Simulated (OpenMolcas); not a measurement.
**P2H4 (diphosphine): a chain of runs**

We compute a single-point energy (UHF/STO-3G), then a single-point energy (CASSCF(2,2)/STO-3G), then a single-point energy (CASPT2(2,2)/STO-3G), then the energy (SC-NEVPT2(2,2)/STO-3G), then the energy (MRCI(2,2)/STO-3G) of P2H4 (diphosphine). 

Program for the calculation: OpenMolcas 26.06.

1 further run of the same task is left out (it didn't finish).

### Step 1. Starting point

P2H4: 6 atoms, total charge 0, spin state singlet. SMILES: `PP`. The P1–H3 distance was set to 2.844 Å, away from the relaxed value. At this shape a bond of the SMILES string is far longer than usual.

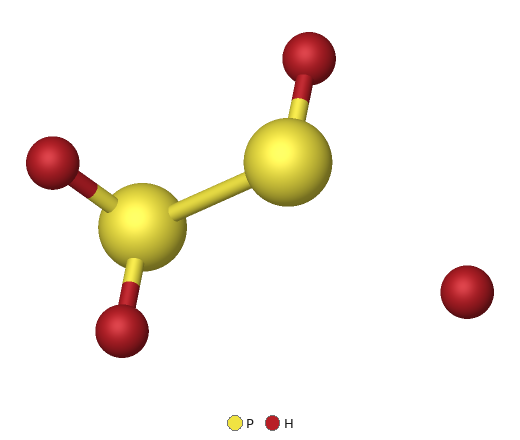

Viewed from a chosen angle; phosphorus yellow, hydrogen red.

### Step 2. A single-point energy at UHF/STO-3G (run 1)

The input, step1.input:

```
&gateway
 baslib = $CurrDir
 basisset
 P.STO-3G....
 P1 1.227193 -0.576004 -1.109591 angstrom
 P2 0.496893 1.521896 -0.949191 angstrom
 End of Basis
 basisset
 H.STO-3G....
 H3 -0.497000 -1.521600 0.945000 angstrom
 H4 0.289993 -0.920104 -2.122191 angstrom
 H5 1.364893 1.997396 -1.970191 angstrom
 H6 1.428493 1.862396 0.069709 angstrom
 End of Basis

&seward

&scf
 uhf
 scramble = 0.25
 prorbitals = 1 1
```

The basis set STO-3G is read from a file made from the Basis Set Exchange's data (not shown).

The run is started by

```console
$ export MOLCAS_MEM=1860
$ pymolcas step1.input > step1.log
```

Standard output:

```text
--- Start Module: gateway ---
[...]
--- Stop Module: gateway /rc=_RC_ALL_IS_WELL_ ---
--- Start Module: seward ---
[...]
      Basis functions           22
--- Stop Module: seward /rc=_RC_ALL_IS_WELL_ ---
--- Start Module: scf ---
[...]
       Convergence after  21 Iterations
[...]
::    Total SCF energy                               -676.0034066917
[...]
      Total spin, S                                     0.6123566618
[...]
      Total electronic charge=   34.000000
      Total            charge=   -0.000000
[...]
      Dipole Moment (debye):
      Origin of the operator (angstrom)=    0.8489    0.4657   -1.0135
                   X=  2.4269E-01               Y= -5.2633E-02               Z= -3.0383E-01           Total=  3.9241E-01
      Quadrupole Moment (debye*angstrom):
[...]
--- Stop Module: scf /rc=_RC_ALL_IS_WELL_ ---
[...]
```

Run time: 1.2 s. Hardware: 1 thread of Intel Xeon 6975P-C (Granite Rapids), shared host; peak memory 0.37 GiB.

### Step 3. A single-point energy at CASSCF(2,2)/STO-3G (run 2)

The input, step2.input:

```
* H4P2 CASSCF
>>> EXPORT MOLCAS_PRINT=2

&GATEWAY
 BASLIB=$CurrDir
 BASISSET
 P.STO-3G....
 P1 1.227193 -0.576004 -1.109591 angstrom
 P2 0.496893 1.521896 -0.949191 angstrom
 End of Basis
 BASISSET
 H.STO-3G....
 H3 -0.497000 -1.521600 0.945000 angstrom
 H4 0.289993 -0.920104 -2.122191 angstrom
 H5 1.364893 1.997396 -1.970191 angstrom
 H6 1.428493 1.862396 0.069709 angstrom
 End of Basis

&SEWARD

&RASSCF
 FILEORB=$CurrDir/step1.UnaOrb
 SPIN=1
 NACTEL=2 0 0
 INACTIVE=16
 RAS2=2
 ORBLISTING=Nothing
```

The basis set STO-3G is read from a file made from the Basis Set Exchange's data (not shown).

The run is started by

```console
$ export MOLCAS_MEM=1860
$ pymolcas step2.input > step2.log
```

Standard output:

```text
--- Start Module: gateway ---
[...]
--- Stop Module: gateway /rc=_RC_ALL_IS_WELL_ ---
--- Start Module: seward ---
[...]
      Basis functions           22
--- Stop Module: seward /rc=_RC_ALL_IS_WELL_ ---
--- Start Module: rasscf ---
[...]
      Number of active orbitals                  2
[...]
      Spin quantum number                      0.0
[...]
      Active orbitals                            2
[...]
      Number of CSFs                             3
[...]
      Number of root(s) required                 1
[...]
      Convergence after  9 iterations
[...]
      printout of CI-coefficients larger than  0.05 for root  1
      energy=    -676.006863
      conf/sym  11     Coeff  Weight
             1  20  -0.81111 0.65790
             3  02   0.58490 0.34210
      Natural orbitals and occupation numbers for root  1
      sym 1:   1.315793   0.684207
      ************************************************************************************************************************
      *                                                    Final results                                                     *
[...]
::    RASSCF root number  1 Total energy:   -676.00686347
[...]
      Total electronic charge=   34.000000
      Total            charge=   -0.000000
[...]
      Dipole Moment (debye):
      Origin of the operator (angstrom)=    0.8489    0.4657   -1.0135
                   X=  2.5839E-01               Y= -3.7897E-02               Z= -3.2098E-01           Total=  4.1380E-01
      Quadrupole Moment (debye*angstrom):
[...]
--- Stop Module: rasscf /rc=_RC_ALL_IS_WELL_ ---
[...]
```

It took 1.1 s on 1 thread of Intel Xeon 6975P-C (Granite Rapids), shared host; peak memory 0.37 GiB.

### Step 4. A single-point energy at CASPT2(2,2)/STO-3G (run 3)

The input, step3.inp:

```
* H4P2 CASPT2

&GATEWAY
  BasLib
  $CurrDir
  BasisSet
  P.STO-3G....
  P1 1.227193 -0.576004 -1.109591 angstrom
  P2 0.496893 1.521896 -0.949191 angstrom
  End of Basis
  BasisSet
  H.STO-3G....
  H3 -0.497000 -1.521600 0.945000 angstrom
  H4 0.289993 -0.920104 -2.122191 angstrom
  H5 1.364893 1.997396 -1.970191 angstrom
  H6 1.428493 1.862396 0.069709 angstrom
  End of Basis

&SEWARD

&RASSCF
  FileOrb
  $CurrDir/step2.RasOrb
  Spin
  1
  Nactel
  2 0 0
  Inactive
  16
  Ras2
  2
  OrbListing
  Nothing

&CASPT2
  Imaginary
  0.1
  Frozen
  10
```

The basis set STO-3G is read from a file made from the Basis Set Exchange's data (not shown).

The run is started by

```console
$ export MOLCAS_MEM=1860
$ pymolcas step3.inp > step3.log
```

Standard output:

```text
--- Start Module: gateway ---
[...]
--- Stop Module: gateway /rc=_RC_ALL_IS_WELL_ ---
[...]
      Basis functions           22
[...]
--- Start Module: rasscf ---
[...]
      Number of active orbitals                  2
[...]
      Spin quantum number                      0.0
[...]
      Active orbitals                            2
[...]
      Number of CSFs                             3
[...]
      Number of root(s) required                 1
[...]
      Convergence after  4 iterations
[...]
      printout of CI-coefficients larger than  0.05 for root  1
      energy=    -676.006863
      conf/sym  11     Coeff  Weight
             1  20  -0.81111 0.65790
             3  02   0.58490 0.34210
      Natural orbitals and occupation numbers for root  1
      sym 1:   1.315793   0.684207
      ************************************************************************************************************************
      *                                                    Final results                                                     *
[...]
::    RASSCF root number  1 Total energy:   -676.00686347
[...]
      Total electronic charge=   34.000000
      Total            charge=   -0.000000
[...]
      Dipole Moment (debye):
      Origin of the operator (angstrom)=    0.8489    0.4657   -1.0135
                   X=  2.5840E-01               Y= -3.7904E-02               Z= -3.2097E-01           Total=  4.1380E-01
      Quadrupole Moment (debye*angstrom):
[...]
--- Stop Module: rasscf /rc=_RC_ALL_IS_WELL_ ---
--- Start Module: caspt2 ---
[...]
 ###    WARNING: User changed nr of frozen orbitals.                         ###
 ###############################################################################
[...]
      E2 (Variational):          -0.0640884775
      Total energy:            -676.0709519509
[...]
      Reference weight:           0.96412
[...]
::    CASPT2 Root  1     Total energy:   -676.07095195
[...]
--- Stop Module: caspt2 /rc=_RC_ALL_IS_WELL_ ---
[...]
```

Run time: 1.1 s. Hardware: 1 thread of Intel Xeon 6975P-C (Granite Rapids), shared host; peak memory 0.37 GiB.

### Step 5. The energy at SC-NEVPT2(2,2)/STO-3G (run 4)

The input, step4.inp:

```
* H4P2 NEVPT2

&GATEWAY
 BasLib=$CurrDir
 BasisSet
 P.STO-3G....
 P1 1.227193 -0.576004 -1.109591 angstrom
 P2 0.496893 1.521896 -0.949191 angstrom
 End of Basis
 BasisSet
 H.STO-3G....
 H3 -0.497000 -1.521600 0.945000 angstrom
 H4 0.289993 -0.920104 -2.122191 angstrom
 H5 1.364893 1.997396 -1.970191 angstrom
 H6 1.428493 1.862396 0.069709 angstrom
 End of Basis

&SEWARD

&RASSCF
 FileOrb=$CurrDir/step2.RasOrb
 Spin=1
 Nactel=2 0 0
 Inactive=16
 Ras2=2
 OrbListing=Nothing

&CASPT2
 SC-NEVPT2
 Frozen=10
```

The basis set STO-3G is read from a file made from the Basis Set Exchange's data (not shown).

The run is started by

```console
$ export MOLCAS_MEM=1860
$ pymolcas step4.inp > step4.log
```

Standard output:

```text
--- Start Module: gateway ---
[...]
--- Stop Module: gateway /rc=_RC_ALL_IS_WELL_ ---
[...]
      Basis functions           22
[...]
--- Start Module: rasscf ---
[...]
      Number of active orbitals                  2
[...]
      Spin quantum number                      0.0
[...]
      Active orbitals                            2
[...]
      Number of CSFs                             3
[...]
      Number of root(s) required                 1
[...]
      Convergence after  4 iterations
[...]
      printout of CI-coefficients larger than  0.05 for root  1
      energy=    -676.006863
      conf/sym  11     Coeff  Weight
             1  20  -0.81111 0.65790
             3  02   0.58490 0.34210
      Natural orbitals and occupation numbers for root  1
      sym 1:   1.315793   0.684207
      ************************************************************************************************************************
      *                                                    Final results                                                     *
[...]
::    RASSCF root number  1 Total energy:   -676.00686347
[...]
      Total electronic charge=   34.000000
      Total            charge=   -0.000000
[...]
      Dipole Moment (debye):
      Origin of the operator (angstrom)=    0.8489    0.4657   -1.0135
                   X=  2.5840E-01               Y= -3.7904E-02               Z= -3.2097E-01           Total=  4.1380E-01
      Quadrupole Moment (debye*angstrom):
[...]
--- Stop Module: rasscf /rc=_RC_ALL_IS_WELL_ ---
--- Start Module: caspt2 ---
[...]
 ###    WARNING: User changed nr of frozen orbitals.                         ###
 ###############################################################################
[...]
      E2 (Variational):          -0.0639609630
[...]
      E2 (Variational):          -0.0639198855
      Total energy:            -676.0707833589
[...]
      Reference weight:           0.96413
[...]
::    SC-NEVPT2 Root  1     Total energy:   -676.07078336
[...]
--- Stop Module: caspt2 /rc=_RC_ALL_IS_WELL_ ---
[...]
```

Wall time 1.1 s (1 thread of Intel Xeon 6975P-C (Granite Rapids), shared host); peak memory 0.37 GiB.

### Step 6. The energy at MRCI(2,2)/STO-3G (run 5)

The input, step5.input:

```
>>> EXPORT MOLCAS_PRINT=2
&GATEWAY
BASLIB
$CurrDir
BASISSET
P.STO-3G....
P1 1.227193 -0.576004 -1.109591 angstrom
P2 0.496893 1.521896 -0.949191 angstrom
End of Basis
BASISSET
H.STO-3G....
H3 -0.497000 -1.521600 0.945000 angstrom
H4 0.289993 -0.920104 -2.122191 angstrom
H5 1.364893 1.997396 -1.970191 angstrom
H6 1.428493 1.862396 0.069709 angstrom
End of Basis
&SEWARD
&RASSCF
FILEORB
$CurrDir/step2.RasOrb
SPIN
1
NACTEL
2 0 0
INACTIVE
16
RAS2
2
ORBLISTING
Nothing
&MOTRA
LUMORB
FROZEN
10
&GUGA
ELECTRONS
14
SPIN
1
INACTIVE
6
ACTIVE
2
CIALL
1
&MRCI
SDCI
```

The basis set STO-3G is read from a file made from the Basis Set Exchange's data (not shown).

The run is started by

```console
$ export MOLCAS_MEM=1860
$ pymolcas step5.input > step5.log
```

Standard output:

```text
--- Start Module: gateway ---
[...]
--- Stop Module: gateway /rc=_RC_ALL_IS_WELL_ ---
[...]
      Basis functions           22
[...]
      Number of active orbitals                  2
[...]
      Spin quantum number                      0.0
[...]
      Active orbitals                            2
[...]
      Number of CSFs                             3
[...]
      Number of root(s) required                 1
[...]
      Convergence after  4 iterations
[...]
      printout of CI-coefficients larger than  0.05 for root  1
      energy=    -676.006863
      conf/sym  11     Coeff  Weight
             1  20  -0.81111 0.65790
             3  02   0.58490 0.34210
      Natural orbitals and occupation numbers for root  1
      sym 1:   1.315793   0.684207
      ************************************************************************************************************************
      *                                                    Final results                                                     *
[...]
::    RASSCF root number  1 Total energy:   -676.00686347
[...]
      Dipole Moment (debye):
      Origin of the operator (angstrom)=    0.8489    0.4657   -1.0135
                   X=  2.5840E-01               Y= -3.7904E-02               Z= -3.2097E-01           Total=  4.1380E-01
      Quadrupole Moment (debye*angstrom):
[...]
      *** WARNING: Default frozen orbitals is overwritten by user input.
      *** Default values:  10
[...]
--- Start Module: guga ---
[...]
--- Stop Module: guga /rc=_RC_ALL_IS_WELL_ ---
--- Start Module: mrci ---
[...]
       (But an ACPF correction will be computed)
       USE THE DEFAULT ACPF G-VALUE GFAC=  0.14285714285714285
[...]
                      CI ENERGY:  -676.09525625
[...]
                ACPF CORRECTION:    -0.00564912
[...]
      Total electronic charge=   34.000000
      Total            charge=   -0.000000
[...]
     ACPF CORRECTION:     -0.00564912
[...]
  CI State   1     Total energy:   -676.09525625     QDav:     -0.00666160     QACPF:     -0.00564912
[...]
--- Stop Module: mrci /rc=_RC_ALL_IS_WELL_ ---
[...]
```

Run time: 1.3 s. Hardware: 1 thread of Intel Xeon 6975P-C (Granite Rapids), shared host; peak memory 0.37 GiB.

### Step 7. Results

```
                                                    quantity          value
                             run 1, UHF/STO-3G: total energy  -676.00341 Eh
                            run 1, UHF/STO-3G: dipole moment         0.39 D
                              run 1, UHF/STO-3G: HOMO energy       -6.34 eV
                              run 1, UHF/STO-3G: LUMO energy        6.72 eV
                            run 1, UHF/STO-3G: HOMO–LUMO gap       13.06 eV
                                     run 1, UHF/STO-3G: ⟨S²⟩          0.987
                     run 2, CASSCF(2,2)/STO-3G: total energy  -676.00686 Eh
   run 2, CASSCF(2,2)/STO-3G: dipole moment (CASSCF density)         0.41 D
                     run 3, CASPT2(2,2)/STO-3G: total energy  -676.07095 Eh
   run 3, CASPT2(2,2)/STO-3G: dipole moment (CASSCF density)         0.41 D
                  run 4, SC-NEVPT2(2,2)/STO-3G: total energy  -676.07078 Eh
run 4, SC-NEVPT2(2,2)/STO-3G: dipole moment (CASSCF density)         0.41 D
                       run 5, MRCI(2,2)/STO-3G: total energy  -676.09526 Eh
     run 5, MRCI(2,2)/STO-3G: dipole moment (CASSCF density)         0.41 D
```

In words: ⟨S²⟩ (run 1, UHF/STO-3G) is 0.99 where a pure singlet has 0.00: the reference is spin-contaminated. Mulliken charges (run 2, CASSCF(2,2)/STO-3G) run from -0.14 on H4 to +0.22 on P2; they depend strongly on the basis. Mulliken charges (run 4, SC-NEVPT2(2,2)/STO-3G) of the CASSCF density run from -0.14 on H4 to +0.22 on P2.
